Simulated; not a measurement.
## SiH (SMILES [SiH]): the electronic atomisation energy, rung by rung

SiH: 2 atoms, total charge 0, spin state doublet. SMILES: `[SiH]`. The shape is that of a GFN2-xTB optimisation.

```csv
atom,x (Å),y (Å),z (Å)
Si,0.0000,0.0000,0.0000
H,0.0000,0.0000,1.5166
```

Quantity: the electronic atomisation energy, in eV. The values are calculated. Electronic energies at fixed atoms, without zero-point motion or spin-orbit coupling.

```tsv
level	kind	program	value (eV)	less FCI/3-21G	CPU time (all runs)
UHF/3-21G	Hartree–Fock	unnamed code	1.81	-0.58	0.14 s
UPBE/3-21G	GGA	unnamed code	2.87	+0.48	1.6 s
U-r2SCAN/3-21G	meta-GGA	unnamed code	2.83	+0.44	5 s
UB3LYP/3-21G	global hybrid	unnamed code	2.96	+0.57	1.7 s
UBHLYP/3-21G	global hybrid	unnamed code	2.84	+0.45	1.1 s
UCCSD/3-21G	coupled cluster or CI	unnamed code	2.39	0.00	0.33 s
UCCSDT(Q)/3-21G	coupled cluster or CI	unnamed code	2.39	0.00	1.5 s
UCCSDT/3-21G	coupled cluster or CI	unnamed code	2.39	0.00	0.93 s
FCI/3-21G	exact in the basis	unnamed code	2.39	0.00	0.48 s
```

FCI/3-21G is exact within its basis and frozen core, so for wave-function methods in that basis the difference is their error; functionals converge differently with the basis, so for them it is only a difference. The values span 1.81 to 2.96 eV. All rows use very small basis sets, so even the best lies far from the true value. CPU times are rough (shared hosts): they show what a rung costs within a factor of a few.

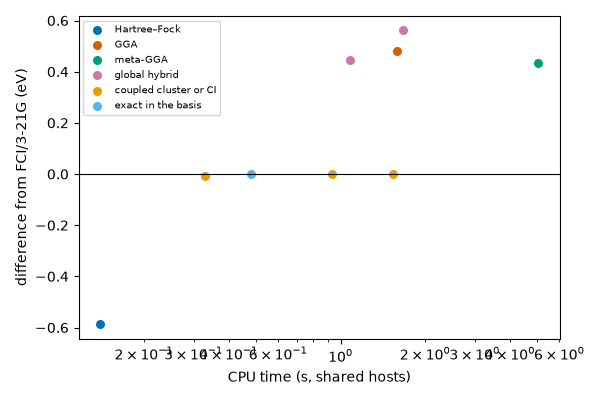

Difference from FCI/3-21G against processor time, one point a level.

Hardware for the timed runs behind this: one thread of Arm Neoverse V2. The machines were shared, and the program was a development build.
